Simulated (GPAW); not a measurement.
# Deformation density of Cu₂S

Cu₂S, cubic, space group Fm3̄m (No. 225), with a = 5.600 Å. Plotted is the PBE density from GPAW (a 450 eV cutoff and 6 × 6 × 6 k-points) minus the superposed densities of free spherical atoms, in a plane that holds the shortest Cu–S distance. The geometry is the one relaxed with PBE. Red marks more electrons than in the free atoms, blue fewer; grey discs hide the 0.65 Å about each nucleus in or near the plane.

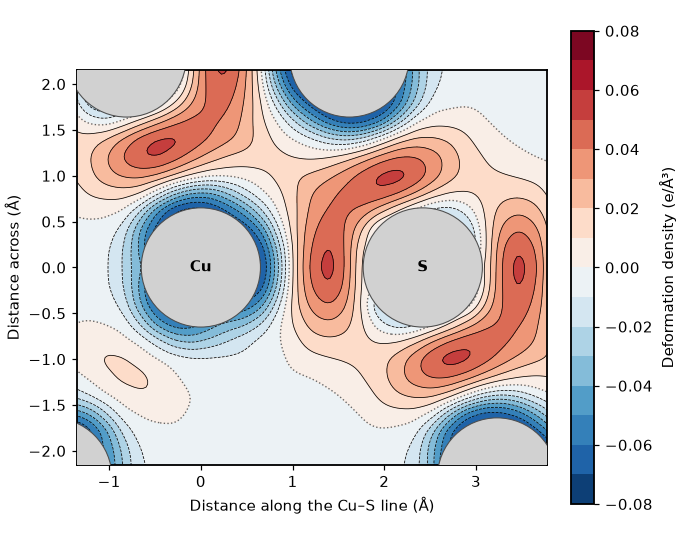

Cu and S are 2.42 Å apart. Along the line between them the deformation density peaks 0.97 Å from S, at 0.056 e/Å³; halfway it is 0.046 e/Å³. Counted over the region closer to an atom than to any other, the charges are S −0.26 e and Cu +0.13 e (positive where electrons were lost). In the whole cell, more than half an ångström from the nuclei, the deformation density runs from −0.086 to 0.057 e/Å³. The run says nothing on whether this crystal structure is the stable one.

Values given without a source come from calculations.

Run time: 4.6 s on 4 MPI ranks of Arm Neoverse V2, shared host (GPAW, SCF and density, PBE, Cu2S, 3 atoms, k-mesh 6×6×6, cutoff 450 eV).
